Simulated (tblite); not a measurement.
```xyz
6
charge 0, multiplicity 1
F    -1.5210   -0.9900   -0.8642
P    -0.8126    0.4147   -0.4720
F    -1.6951    0.6239    0.8719
P     0.9754   -0.4224    0.4867
H     1.4520    0.8710    0.7151
H     1.6043   -0.4953   -0.7591
```

What structure does this define?

It has 6 atoms: 2 fluorine, 2 hydrogen and 2 phosphorus (F₂H₂P₂). As SMILES it reads `FP(F)P`. It has no ring. The point group is Cs. Coordination: 2 P trigonal pyramidal.

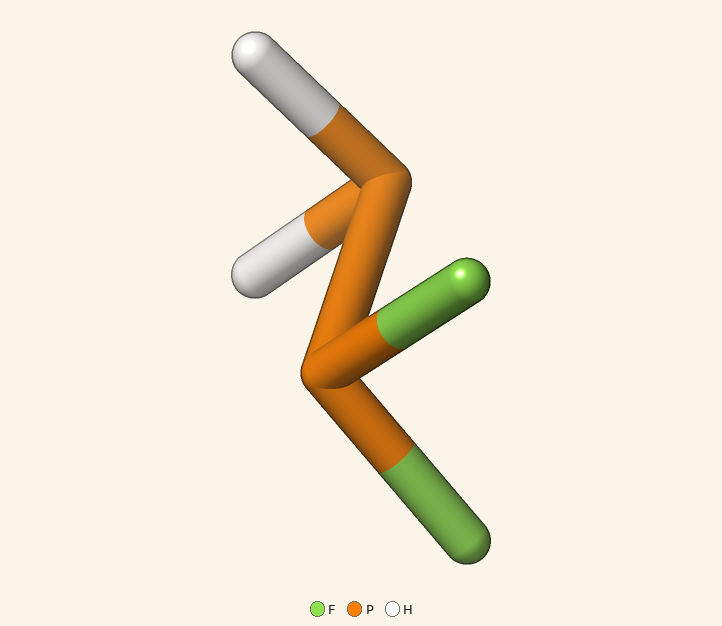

Figure made from data computed with tblite.

Time and hardware: the GFN2-xTB harmonic vibrations run behind this (6 atoms in its input) took 0.05 s (wall time) on one thread of AMD EPYC 9R45, with a peak memory of 0.18 GiB. The host was shared, so the time is rough.
